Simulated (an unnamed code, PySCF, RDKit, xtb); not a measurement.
# Solving CH5Cl2FGeSi, step by step, part 2 of 3

Given the formula CH5Cl2FGeSi and nothing else, which arrangement of the atoms is the most stable in the gas at 298.15 K, and what are its properties?

xtb, the unnamed code and PySCF; isolated molecules. The steps go on from the part before.

## (5) Relaxing the best candidates

6 candidates are relaxed at PBE0-D3(BJ)/def2-SVP (chosen among the lowest in one piece). The first, c188b:

input.yaml

```yaml
basis:
  gaussian: {orbitals: def2-SVP}
crystal:
  periodic: [false, false, false]
  atoms:
    - {symbol: C, position_ang: [0.163464, 0.246170, 1.853507]}
    - {symbol: Cl, position_ang: [-1.765433, -2.116346, 0.739052]}
    - {symbol: Cl, position_ang: [1.228046, 1.388071, -2.130639]}
    - {symbol: F, position_ang: [-2.084288, 0.703559, 0.214331]}
    - {symbol: Ge, position_ang: [0.264849, -0.425776, -1.672004]}
    - {symbol: Si, position_ang: [-0.874162, -0.355997, 0.387561]}
    - {symbol: H, position_ang: [0.961649, -0.452900, 2.087504]}
    - {symbol: H, position_ang: [0.620242, 1.206668, 1.628421]}
    - {symbol: H, position_ang: [-0.444336, 0.368117, 2.746174]}
    - {symbol: H, position_ang: [1.356456, -1.481567, -1.715253]}
    - {symbol: H, position_ang: [-0.597619, -0.746655, -2.879912]}
hamiltonian: {xc: {name: PBE0}, dispersion: d3bj}
scf: {lower_state_search: off}
relax: {f_tol: 0.003}
```

Started as:

```sh
$ dft run input.yaml --threads 2 --pin off --max-ram 4350MiB --events-out events.jsonl --progress --plain --runs-dir runs
```

Log, shortened:

```text
Warning: RAYON_NUM_THREADS=2 ignored (pool sized by the plan → 2); use --threads N
[...]
Functional definition: PBE0
  name "PBE0"
[...]
1423 factors; integrals over basis functions are off by at most 4.6e-4 eV
[...]
mean field -93238.25127732 eV, -3426.4425352850 hartree, gradient 5.9e-6 eV, S^2 0.000000; 0 other end points of the search recorded, 0 dependent functions left out
[...]
Atom 7 at     0.605464     1.253231     1.460322 Å, force     0.000028    -0.000197     0.000730 eV/Å
Atom 8 at    -0.445589     0.456145     2.676817 Å, force     0.000623    -0.000187    -0.000204 eV/Å
Atom 9 at     1.277172    -1.636031    -1.739831 Å, force     0.000080     0.000017     0.000066 eV/Å
Atom 10 at    -0.665314    -0.524597    -2.913449 Å, force     0.000139     0.000115     0.000013 eV/Å
Dipole moment:     0.168697    -0.205865     0.179153 e Å
Checks for a lower state left out: stability, starts, cluster_reference, orbital_swaps, neighbouring_geometries, increment
```

Wall time 42 s (2 threads of AMD EPYC 9R45 (Zen 5), shared host); peak memory 0.36 GiB.

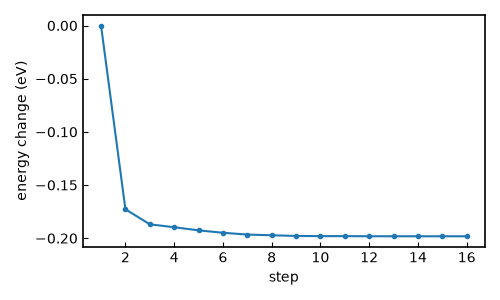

Energy along the run, all evaluated steps.

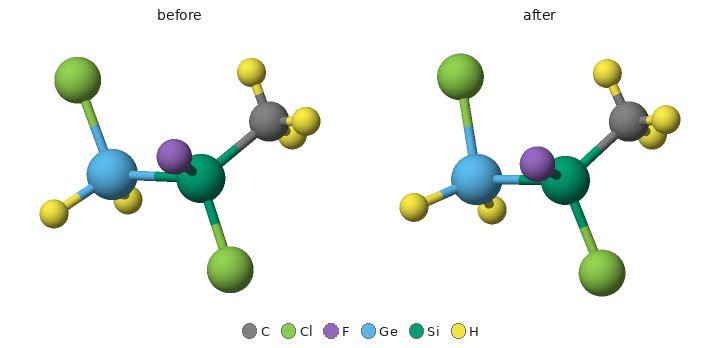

Before and after, at one scale.

After the run. Bond lengths: Cl3–Ge5 2.183 Å, C1–Si6 1.849 Å, Cl2–Si6 2.067 Å, F4–Si6 1.625 Å, Ge5–Si6 2.374 Å, C1–H7 1.100 Å, C1–H8 1.101 Å, C1–H9 1.101 Å, Ge5–H10 1.537 Å, Ge5–H11 1.536 Å. Some angles: Cl3–Ge5–Si6 103.5°, C1–Si6–Cl2 111.0°, C1–Si6–F4 109.4°, C1–Si6–Ge5 113.4°, Cl2–Si6–F4 107.0°, Cl2–Si6–Ge5 108.4°, F4–Si6–Ge5 107.4°, Cl3–Ge5–H10 106.6°, Cl3–Ge5–H11 107.3°, Si6–Ge5–H10 113.5°.

## (6) Ranking at PBE0-D3(BJ)/def2-SVP

| label | spin | r2SCAN-D4/def2-SVP (kcal/mol) | PBE0-D3(BJ)/def2-SVP, relaxed (kcal/mol) | time |
| --- | --- | --- | --- | --- |
| c188b | singlet | 0.0 | 0.0 | 42 s |
| c378a | singlet | 0.2 | 0.1 | 42 s |
| c893a | singlet | 5.7 | 5.5 | 35 s |
| c502b | singlet | 5.8 | 5.7 | 20 s |
| c893b | singlet | 5.8 | 5.9 | 34 s |
| c519a | singlet | 6.0 | 6.6 | 36 s |

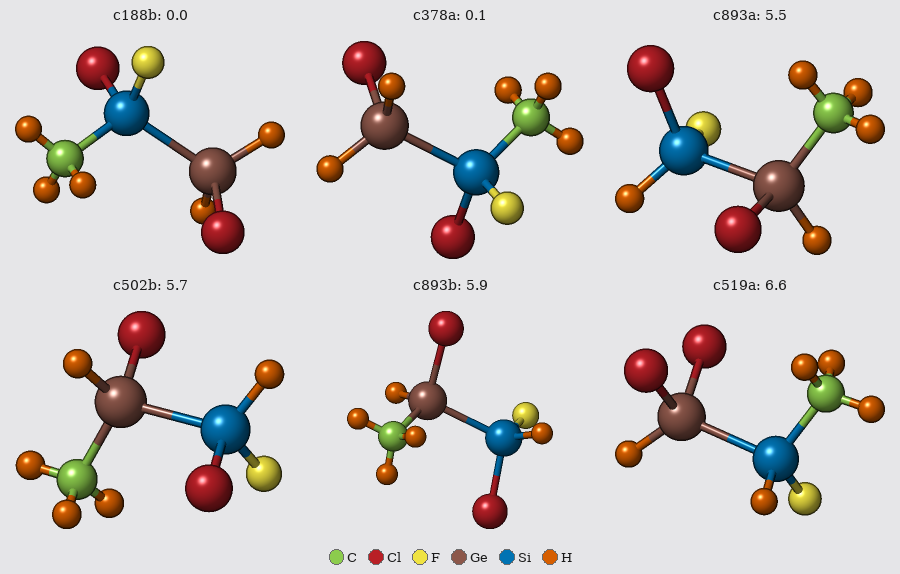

The relaxed structures, with energies at PBE0-D3(BJ)/def2-SVP in kcal/mol.

## (7) Vibrations and thermal terms

The lowest few in one piece go on as finalists (c893b, c519a drop out). Harmonic vibrations at PBE0-D3(BJ)/def2-SVP test each finalist and give the zero-point energy and the thermal terms. The first, c188b:

input.yaml

```yaml
crystal:
  periodic: [false, false, false]
  atoms:
    - {symbol: C, position_ang: [0.157669, 0.296458, 1.770185]}
    - {symbol: Cl, position_ang: [-1.632150, -2.233767, 0.858016]}
    - {symbol: Cl, position_ang: [1.382751, 1.368921, -1.758781]}
    - {symbol: F, position_ang: [-2.175340, 0.616345, 0.183683]}
    - {symbol: Ge, position_ang: [0.249189, -0.494539, -1.680101]}
    - {symbol: Si, position_ang: [-0.893166, -0.359104, 0.396871]}
    - {symbol: H, position_ang: [0.968181, -0.409718, 2.005010]}
    - {symbol: H, position_ang: [0.605464, 1.253231, 1.460322]}
    - {symbol: H, position_ang: [-0.445589, 0.456145, 2.676817]}
    - {symbol: H, position_ang: [1.277172, -1.636031, -1.739831]}
    - {symbol: H, position_ang: [-0.665314, -0.524597, -2.913449]}
basis:
  gaussian: {orbitals: def2-SVP}
hamiltonian: {xc: pbe0, dispersion: d3bj}
scf: {lower_state_search: off}
phonons: {}
```

Started as:

```sh
$ dft run input.yaml --threads 2 --pin off --max-ram 4350MiB --events-out events.jsonl --progress --plain --runs-dir runs
```

Log, shortened:

```text
Warning: RAYON_NUM_THREADS=2 ignored (pool sized by the plan → 2); use --threads N
Functional definition: PBE0
  name "PBE0"
[...]
1422 factors; integrals over basis functions are off by at most 4.3e-4 eV
[...]
mean field -93238.44360561 eV, -3426.4496032191 hartree, gradient 5.8e-6 eV, S^2 0.000000; 0 other end points of the search recorded, 0 dependent functions left out
[...]
Atom 10 at    -0.665314    -0.524597    -2.913449 Å, force     0.000053     0.000105     0.000026 eV/Å
Dipole moment:     0.168696    -0.205866     0.179155 e Å
Vibrations: 28.42 65.46 123.42 135.60 153.12 191.62 204.17 253.13 377.71 415.99 427.38 550.72 636.97 728.87 733.71 788.50 802.91 862.06 913.55 1265.63 1413.25 1420.64 2164.59 2178.23 3063.12 3176.88 3179.11 cm⁻¹, zero-point energy 1.627587 eV
Checks for a lower state left out: stability, starts, cluster_reference, orbital_swaps, neighbouring_geometries, increment
```

It took 2.6 min on 2 threads of AMD EPYC 9R45 (Zen 5), shared host; peak memory 0.36 GiB.

## (8) Zero-point energy and free-energy terms

At 298.15 K and 1 atm, ideal gas, rigid rotor and harmonic oscillator:

| label | SMILES | spin | point group | lowest mode (cm⁻¹) | zero-point (kcal/mol) | G − E (kcal/mol) |
| --- | --- | --- | --- | --- | --- | --- |
| c188b | C[Si@](F)(Cl)[GeH2][Cl] | singlet | C1 | 28 | 37.5 | 13.5 |
| c378a | C[Si@](F)(Cl)[GeH2][Cl] | singlet | C1 | 29 | 37.6 | 13.6 |
| c893a | [CH3][Ge@@H]([Cl])[Si@H](F)Cl | singlet | C1 | 30 | 37.9 | 13.7 |
| c502b | [CH3][Ge@H]([Cl])[Si@H](F)Cl | singlet | C1 | 25 | 37.9 | 13.5 |

Chiral structures get −RT ln 2 for their mirror image.

## (9) The final energy

Single points at CCSD(T)/def2-SVP + MP2/def2-TZVPP - MP2/def2-SVP on the refined geometries decide the order.

c188b, CCSD(T)/def2-SVP:

Edit input.yaml of step 7 so:

```diff
@@ -16,4 +16,3 @@
   gaussian: {orbitals: def2-SVP}
-hamiltonian: {xc: pbe0, dispersion: d3bj}
-scf: {lower_state_search: off}
-phonons: {}
+magnetization: {spin_polarized: false, initial_magnetization: 0}
+correlation: {method: ccsd_t, frozen_orbitals: {Si: 5, C: 1, F: 1, Ge: 9, H: 0, Cl: 5}}
```

Started as:

```sh
$ dft run input.yaml --threads 2 --pin off --max-ram 4350MiB --events-out events.jsonl --progress --plain --runs-dir runs
```

Log, shortened:

```text
Warning: RAYON_NUM_THREADS=2 ignored (pool sized by the plan → 2); use --threads N
Functional definition: HF
  name "HF"
[...]
1331 factors; integrals over basis functions are off by at most 1.6e-3 eV
[...]
mean field -93142.94424368 eV, -3422.9400664002 hartree, gradient 2.6e-6 eV, S^2 0.000000; 0 other end points of the search recorded, 0 dependent functions left out
26 core orbitals not correlated: weight in the atoms' cores, before any rotation towards them, 1.000 or more for the frozen orbitals, at most 0.000 for the correlated occupied ones
reference -93142.94424368 eV, -3422.9400664002 hartree; 24, 24 occupied and 89, 89 virtual orbitals, 1331 factors
second order -24.81226051 eV of doubles, -0.00000000 eV of singles
cycle   1  -25.49453291 eV  change   -6.8e-1 eV  update   1.1e-1
[...]
cycle   8  -26.22628666 eV  change   -2.7e-6 eV  update   3.8e-5
perturbative correction -0.63163823 eV, -0.0232122769 hartree
Total energy: -93169.80216858 eV, -3423.9270769351 hartree
```

It took 17 s on 2 threads of AMD EPYC 9R45 (Zen 5), shared host; peak memory 0.91 GiB.

## (10) c188b at MP2/def2-TZVPP

input.yaml

```yaml
crystal:
  periodic: [false, false, false]
  atoms:
    - symbol: C
      position_ang: [0.157669, 0.296458, 1.770185]
    - symbol: Cl
      position_ang: [-1.632150, -2.233767, 0.858016]
    - symbol: Cl
      position_ang: [1.382751, 1.368921, -1.758781]
    - symbol: F
      position_ang: [-2.175340, 0.616345, 0.183683]
    - symbol: Ge
      position_ang: [0.249189, -0.494539, -1.680101]
    - symbol: Si
      position_ang: [-0.893166, -0.359104, 0.396871]
    - symbol: H
      position_ang: [0.968181, -0.409718, 2.005010]
    - symbol: H
      position_ang: [0.605464, 1.253231, 1.460322]
    - symbol: H
      position_ang: [-0.445589, 0.456145, 2.676817]
    - symbol: H
      position_ang: [1.277172, -1.636031, -1.739831]
    - symbol: H
      position_ang: [-0.665314, -0.524597, -2.913449]
basis:
  gaussian:
    orbitals: def2-TZVPP
correlation:
  method: mp2
  frozen_orbitals: {Si: 5, C: 1, F: 1, Ge: 9, H: 0, Cl: 5}
```

Started as:

```sh
$ dft run input.yaml --threads 2 --pin off --max-ram 4350MiB --events-out events.jsonl --progress --plain --runs-dir runs
```

Log, shortened:

```text
Warning: RAYON_NUM_THREADS=2 ignored (pool sized by the plan → 2); use --threads N
Functional definition: HF
  name "HF"
[...]
1840 factors; integrals over basis functions are off by at most 1.1e-3 eV
[...]
mean field -93166.46800235 eV, -3423.8045485861 hartree, gradient 1.2e-6 eV, S^2 0.000000; 0 other end points of the search recorded, 0 dependent functions left out
26 core orbitals not correlated: weight in the atoms' cores, before any rotation towards them, 1.000 or more for the frozen orbitals, at most 0.000 for the correlated occupied ones
reference -93166.46800235 eV, -3423.8045485861 hartree; 24, 24 occupied and 256, 256 virtual orbitals, 1840 factors
second order -31.94060727 eV of doubles, -0.00000000 eV of singles
Total energy: -93198.40860962 eV, -3424.9783442532 hartree
```

Run time: 7.8 s. Hardware: 2 threads of AMD EPYC 9R45 (Zen 5), shared host; peak memory 0.99 GiB.

## (11) c378a at CCSD(T)/def2-SVP

input.yaml

```yaml
crystal:
  periodic: [false, false, false]
  atoms:
    - {symbol: C, position_ang: [1.712123, -0.978637, 0.226626]}
    - {symbol: Cl, position_ang: [-1.449819, -1.012974, 0.796879]}
    - {symbol: Cl, position_ang: [0.058455, -0.310597, -3.189466]}
    - {symbol: F, position_ang: [0.406861, 1.204227, 1.517442]}
    - {symbol: Ge, position_ang: [-0.237087, 1.257106, -1.699630]}
    - {symbol: Si, position_ang: [0.218352, 0.107933, 0.329831]}
    - {symbol: H, position_ang: [1.618517, -1.644041, -0.644874]}
    - {symbol: H, position_ang: [2.620839, -0.369059, 0.105824]}
    - {symbol: H, position_ang: [1.811474, -1.590577, 1.135840]}
    - {symbol: H, position_ang: [0.762785, 2.375242, -2.040940]}
    - {symbol: H, position_ang: [-1.681298, 1.756666, -1.848497]}
basis:
  gaussian:
    orbitals: def2-SVP
magnetization:
  spin_polarized: false
  initial_magnetization: 0
correlation:
  method: ccsd_t
  frozen_orbitals: {Si: 5, C: 1, F: 1, Ge: 9, H: 0, Cl: 5}
```

Started as:

```sh
$ dft run input.yaml --threads 2 --pin off --max-ram 4350MiB --events-out events.jsonl --progress --plain --runs-dir runs
```

Log, shortened:

```text
Warning: RAYON_NUM_THREADS=2 ignored (pool sized by the plan → 2); use --threads N
Functional definition: HF
  name "HF"
[...]
1329 factors; integrals over basis functions are off by at most 1.3e-3 eV
[...]
mean field -93142.93504798 eV, -3422.9397284642 hartree, gradient 2.5e-6 eV, S^2 0.000000; 0 other end points of the search recorded, 0 dependent functions left out
26 core orbitals not correlated: weight in the atoms' cores, before any rotation towards them, 1.000 or more for the frozen orbitals, at most 0.000 for the correlated occupied ones
reference -93142.93504798 eV, -3422.9397284642 hartree; 24, 24 occupied and 89, 89 virtual orbitals, 1329 factors
second order -24.82273650 eV of doubles, -0.00000000 eV of singles
cycle   1  -25.50328194 eV  change   -6.8e-1 eV  update   1.1e-1
[...]
cycle   8  -26.23531593 eV  change    3.6e-6 eV  update   4.1e-5
perturbative correction -0.63262058 eV, -0.0232483774 hartree
Total energy: -93169.80298448 eV, -3423.9271069189 hartree
```

Run time: 19 s. Hardware: 2 threads of AMD EPYC 9R45 (Zen 5), shared host; peak memory 0.9 GiB.

## (12) Free energies and the winner

Energies in kcal/mol from c188b; G adds the thermal terms to the CCSD(T)/def2-SVP + MP2/def2-TZVPP - MP2/def2-SVP energy. The columns left of the relaxed level are at the tight-binding geometries.

| label | SMILES | spin | GFN2-xTB | HF/STO-3G | r2SCAN-D4/def2-SVP | PBE0-D3(BJ)/def2-SVP | HF/def2-SVP | MP2/def2-SVP | CCSD(T)/def2-SVP + MP2/def2-TZVPP - MP2/def2-SVP | G | share at equilibrium | T1 |
| --- | --- | --- | --- | --- | --- | --- | --- | --- | --- | --- | --- | --- |
| c188b | C[Si@](F)(Cl)[GeH2][Cl] | singlet | 0.0 | 0.0 | 0.0 | 0.0 | 0.0 | 0.0 | 0.0 | 0.0 | 56.1 % | 0.010 |
| c378a | C[Si@](F)(Cl)[GeH2][Cl] | singlet | -0.2 | 0.5 | 0.2 | 0.1 | 0.2 | 0.0 | 0.0 | 0.1 | 43.7 % | 0.010 |
| c502b | [CH3][Ge@H]([Cl])[Si@H](F)Cl | singlet | -4.5 | 5.3 | 5.8 | 5.7 | 4.7 | 4.5 | 3.8 | 3.8 | 0.1 % | 0.010 |
| c893a | [CH3][Ge@@H]([Cl])[Si@H](F)Cl | singlet | -4.8 | 5.6 | 5.7 | 5.5 | 4.8 | 4.3 | 3.7 | 4.0 | 0.1 % | 0.010 |

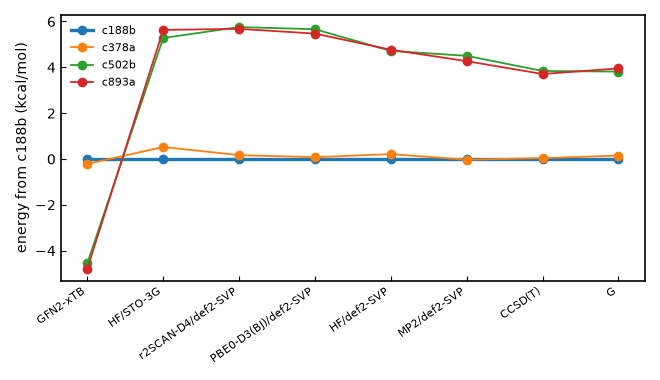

The finalists at each level, measured from c188b.

Lowest found: c188b, `C[Si@](F)(Cl)[GeH2][Cl]`, a singlet of point group C1. Bond lengths: Cl3–Ge5 2.183 Å, C1–Si6 1.849 Å, Cl2–Si6 2.067 Å, F4–Si6 1.625 Å, Ge5–Si6 2.374 Å, C1–H7 1.100 Å, C1–H8 1.101 Å, C1–H9 1.101 Å, Ge5–H10 1.537 Å, Ge5–H11 1.536 Å. Some angles: Cl3–Ge5–Si6 103.5°, C1–Si6–Cl2 111.0°, C1–Si6–F4 109.4°, C1–Si6–Ge5 113.4°, Cl2–Si6–F4 107.0°, Cl2–Si6–Ge5 108.4°, F4–Si6–Ge5 107.4°, Cl3–Ge5–H10 106.6°, Cl3–Ge5–H11 107.3°, Si6–Ge5–H10 113.5°.

```xyz
11

C     0.1577    0.2965    1.7702
Cl   -1.6321   -2.2338    0.8580
Cl    1.3828    1.3689   -1.7588
F    -2.1753    0.6163    0.1837
Ge    0.2492   -0.4945   -1.6801
Si   -0.8932   -0.3591    0.3969
H     0.9682   -0.4097    2.0050
H     0.6055    1.2532    1.4603
H    -0.4456    0.4561    2.6768
H     1.2772   -1.6360   -1.7398
H    -0.6653   -0.5246   -2.9134
```

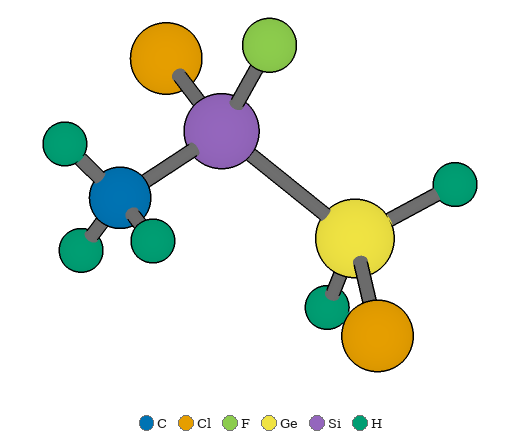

The lowest structure found, seen from a chosen angle (carbon blue, chlorine amber, fluorine green, germanium yellow, silicon purple, hydrogen teal).

(Continued in part 3 of 3.)
